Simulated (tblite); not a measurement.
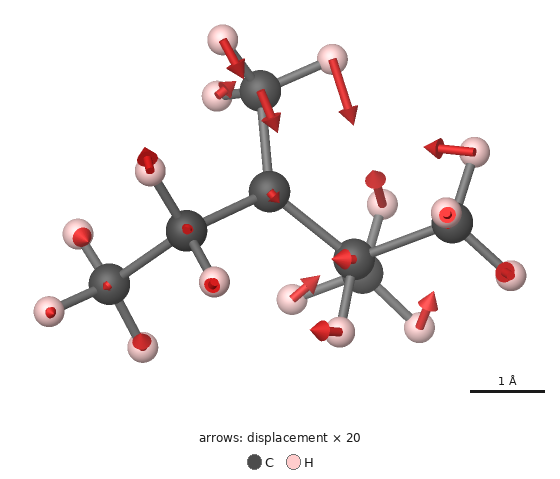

A relaxation of C₇H₁₅ (multiplicity 2). The starting structure is drawn; red arrows show the displacements, 20 times their true length. The two geometries are superimposed by the best rigid fit.

The picture is a ball-and-stick view, seen at a tilt.

Level of theory: GFN2-xTB geometry optimisation, gas phase in tblite. 

Question: Describe the change and its energy.

Answer: The largest move after the best rigid fit is that of an H atom, 0.047 Å. By element the largest moves are H 0.047 Å, C 0.032 Å. Near-neighbour distances that change, for instance: C–C 1.517 → 1.492 Å, C–C 1.518 → 1.537 Å, C–H 1.106 → 1.087 Å, C–C 1.502 → 1.485 Å. Among the angles between lasting bonds that change: C–C–H 109.2° → 111.6°. The energy falls by 0.048 eV in 28 geometry steps.

The GFN2-xTB geometry optimisation behind this (22 atoms in its input) needed 0.44 s of wall time on one thread of Intel Xeon at 2.7 GHz, with a peak memory of 0.18 GiB. The host was shared with other jobs.
